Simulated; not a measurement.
| atom | x (Å) | y (Å) | z (Å) |
| --- | --- | --- | --- |
| C | 0.6923 | 0.6267 | -1.8090 |
| C | 0.1796 | -0.2568 | -0.7806 |
| C | -0.2485 | -1.0002 | 0.0865 |
| S | -0.6884 | -1.0029 | 3.3220 |
| Si | -0.9123 | -2.0236 | 1.4397 |
| Si | -1.3890 | 0.9373 | 2.7062 |
| H | 0.0821 | 0.5650 | -2.7235 |
| H | 1.7291 | 0.3650 | -2.0714 |
| H | 0.6834 | 1.6724 | -1.4639 |
| H | -0.1591 | -3.3009 | 1.5714 |
| H | -2.3520 | -2.3054 | 1.1697 |
| H | -0.3416 | 1.6992 | 1.9666 |
| H | -2.6023 | 0.8067 | 1.8448 |
| H | -1.7343 | 1.6622 | 3.9625 |

Geometry: PBE0-D3(BJ)/def2-SVP.

Computed with an electronic-structure code, isolated molecule in a Gaussian basis; Kohn-Sham density functional theory, functional PBE0.

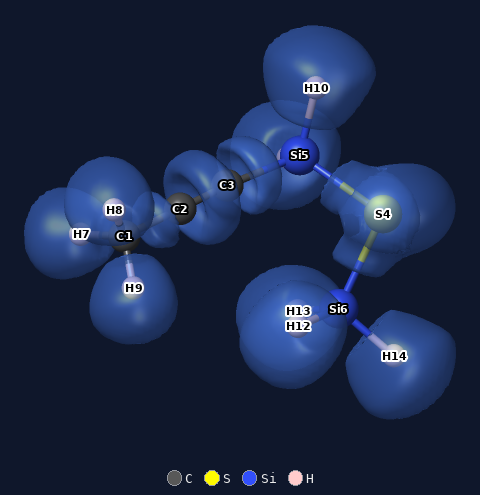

C₃H₈SSi₂ (SMILES CC#C[SiH2]S[SiH3]). Isosurface of the ELF at 0.75 (blue), seen at a tilt. Core shells and regions of very low density are left out.

### Where are the electrons localised?

The surface consists of two regions between bonded C–C atoms (shared pairs), one region between bonded C–Si atoms (shared pairs), eight regions around hydrogen nuclei and one region on S in which the atom's valence shell and bonds are merged.

Values along some short contacts:
C–C (1.22 Å): the ELF peaks at about 0.85 between the atoms: a multiple bond. C–Si (1.82 Å): the ELF peaks at about 0.95 between the atoms (a shared electron pair).

Time and hardware: the run behind this (14 atoms in its input) took 5.4 s (wall time) on 4 threads of Arm Neoverse V1. The command was `dft run input.yaml --threads 4 --pin off --max-ram 7830MiB --events-out events.jsonl --progress --plain --runs-dir runs`. The host was shared, and the program was a development build.
